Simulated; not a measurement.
# Zn₄Se₃S: an alloy's bands

An alloy of ZnS and ZnSe with 75 % of ZnSe (Zn₄Se₃S, 16 atoms in one periodic arrangement; its atoms are relaxed, its cell lies between those of the end members). It has the zinc-blende structure. The map gives the weight that the alloy's states hold at each wave vector k of the two-atom cell. For this picture levels are drawn 200 meV wide (full width at half height); dark means much weight. Taken from an LDA calculation by the program (a plane-wave cutoff of 420 eV and 4 × 4 × 4 k-points). Zero is the highest filled state on the path.

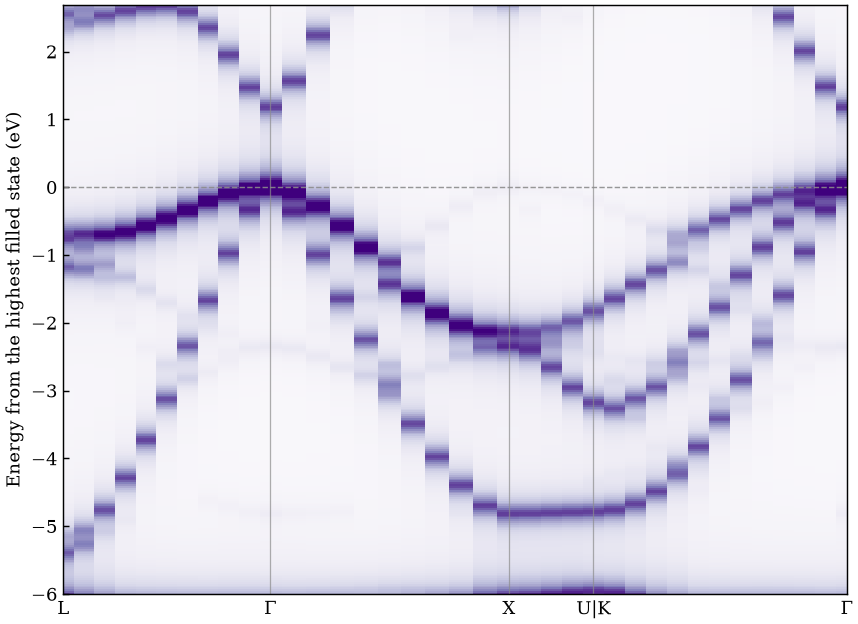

Listed are the band edges at the labelled points, among levels that hold over a fifth of a state. Levels within 0.08 eV are counted together, so the share can exceed one. Of the labelled points, Γ has the lowest empty level, at 1.18 eV.

```
point  highest filled level (eV)  small-cell states held  lowest empty level (eV)  small-cell states held 
    L                      −0.65                    0.50                     2.34                     0.25
    Γ                       0.00                    2.88                     1.18                     0.98
    X                      −2.13                    1.00                     2.77                     0.67
    U                      −1.81                    0.95                     3.52                     0.93
    K                      −1.81                    0.95                     3.52                     0.93
```

Semilocal gaps are too small as a rule, and one small cell can't show the smooth broadening of a true random alloy. Spin–orbit coupling is left out.

Run time: 84 s on 4 threads of Arm Neoverse V1, shared host (SCF, states at listed k-points and DOS, LDA, Zn4Se3S, 16 atoms, k-mesh 4×4×4, cutoff 420 eV).
